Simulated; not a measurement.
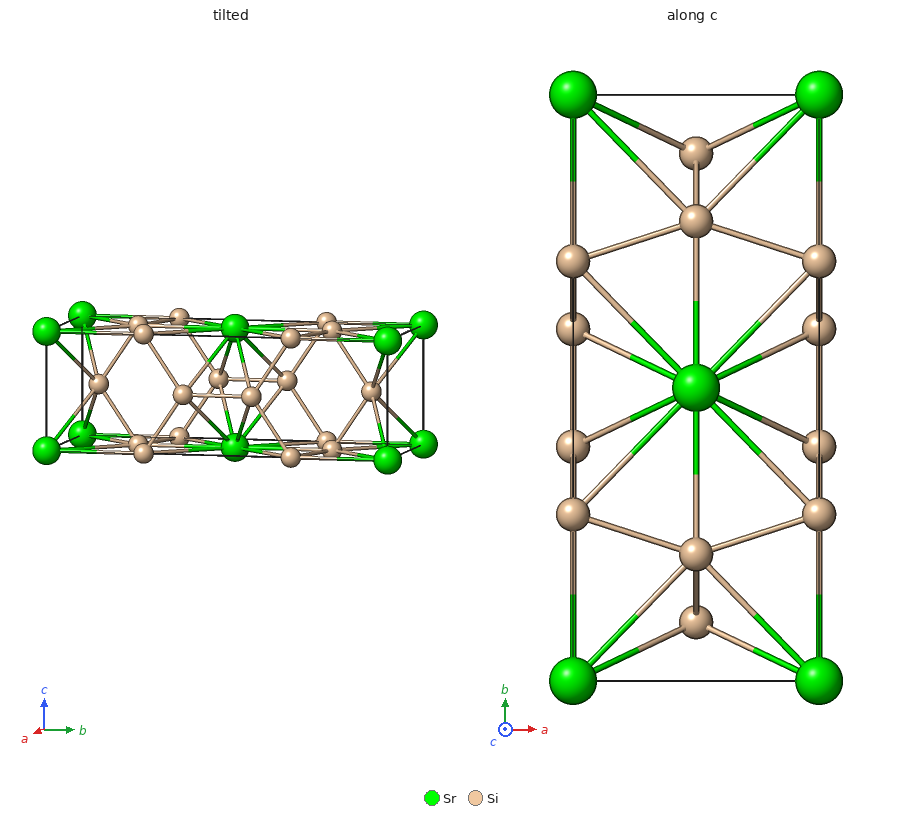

View slightly off an axis and along the c axis, drawn as a ball-and-stick model. The conventional unit cell is drawn as a box. Cell: a = 4.83 Å, b = 11.51 Å, c = 3.93 Å, α = 90.00°, β = 90.00°, γ = 90.00°.

Origin of the cell: a structure type filled with these elements by a generator (whether the compound takes this form wasn't checked). Earlier steps of the study may have refined or changed the cell and positions. The program was used for an electronic-structure calculation on it.

**Notes on the structure:**

The solid is SrSi₄. Space group Cmmm (No. 65), lattice base-centred orthorhombic. One cell contains 2 Sr, 8 Si, 10 atoms in all. Counting atoms within bonding range gives coordination numbers of Sr 14 and Si 7.

The numbers come from DFT PBE, scalar-relativistic, plane waves, PAW, using plane waves up to 420 eV, k-points about 0.18 Å⁻¹ apart, Gaussian smearing of 0.1 eV, no spin polarisation.

**Is it conducting or gapped at this level?**

A metal: bands cross the Fermi level.

**State the Bader charges by element.**

Sr +1.30 e; Si -0.57 to -0.08 e.

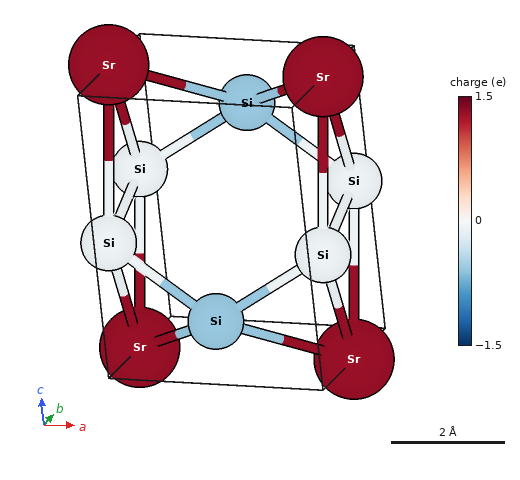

The atoms coloured by those charges. The run's cell of 5 atoms is drawn in a reduced setting, so axes and origin can differ from the first picture.

**Can this geometry be taken as optimised?**

Yes. The largest force is 0.01 eV/Å. The pressure is 0.0 GPa, close to zero.

The PBE single point behind this (5 atoms in its input) took 3.3 min on one thread of Intel Xeon Platinum 8259CL (Skylake/Cascade Lake), with a peak memory of 0.69 GiB. Command: `dft run input.yaml --threads 1 --pin off --max-ram 2560MiB --backend cpu --events-out ev --progress --plain --runs-dir out`. The host was shared with other jobs. The program was a development build.
